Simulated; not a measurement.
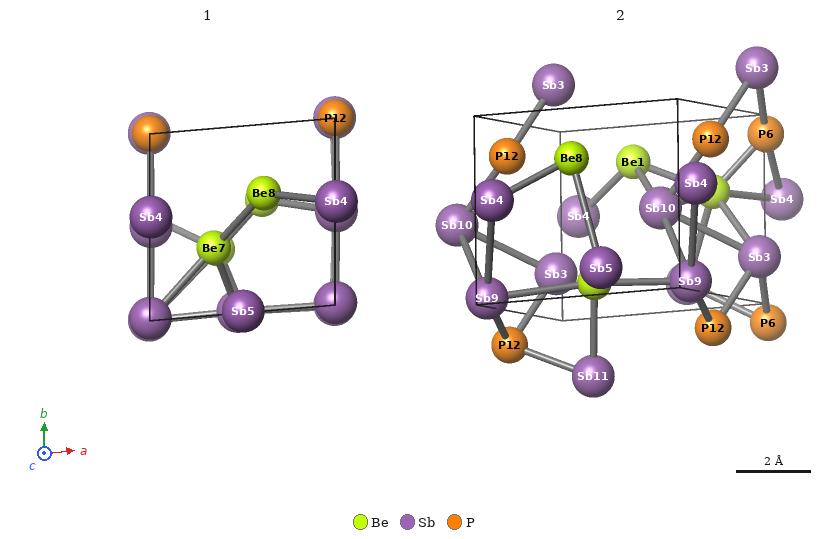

Two geometries of a crystal of Be$_{2}$Sb$_{3}$P (built on the Mg2Ni3P-166 type type), drawn at one scale. One is the start of a relaxation, the other its converged end. A ball-and-stick model of the cell of the calculation, seen along the c axis.

Theory: DFT, PBEsol, plane waves, PAW. Settings: plane-wave cutoff 420 eV; k-point mesh 4 × 4 × 2; occupations fermi dirac; smearing width 0.05 eV; no spin polarisation; cell and atoms relaxed; force threshold 0.01 eV/Å; at most 120 steps.

**Which of the two is the end point?**

Structure 2 is the relaxed one. Case: shaken. The largest move relative to the cell is that of a Sb atom, 2.39 Å roughly along [0 −3 1]. Largest moves by element: Sb 2.39 Å, Be 2.34 Å, P 1.32 Å. The drawn cell changes as follows: a 5.055 → 5.602 Å (+10.8 %), b 5.082 → 5.152 Å (+1.4 %), c 10.113 → 9.481 Å (−6.2 %), α 85.5° → 80.9°, β 86.5° → 112.8°, γ 84.9° → 87.0°; the volume changes by −4.0 %. Among the contacts that change: Be–Be 4.915 → 2.481 Å, Be–Sb 4.830 → 2.491 Å, Be–P 3.991 → 2.127 Å, Be–P 3.917 → 2.119 Å. New bonds form: Be–Be (4.00 → 2.31 Å), Be–P (3.99 → 2.13 Å), Be–Sb (3.45 → 2.50 Å), Be–Sb (3.74 → 2.64 Å). Bonds break: Be–Sb (2.67 → 3.93 Å), Be–Sb (2.74 → 4.32 Å), P–Sb (2.43 → 3.97 Å), P–Sb (2.56 → 3.59 Å). Among the angles between lasting bonds that change: P–Sb–P 178.8° → 82.5°, Sb–P–Sb 178.6° → 96.6°, Be–Be–Sb 138.6° → 59.6°. The space group stays P1 (No. 1). Over 50 accepted moves (54 points after the start) the energy falls by 8.009 eV per cell of the calculation. Largest force component: 2.7 eV/Å at the start, 0.004 eV/Å at the end. The pressure goes from 6.35 to 0.00 GPa. The line search rejected the trial steps at points 34, 43 of the run. The SCF was repeated twice at an unchanged geometry on a basis and grid sized afresh for the cell, which shifted the energy by 91.4 meV per cell of the calculation at most. The run took 2.4 min on 1 × NVIDIA H100 80GB HBM3 with 2 threads of AMD EPYC 7R13 Processor (Zen 3) (shared host), peak memory 1.1 GiB.
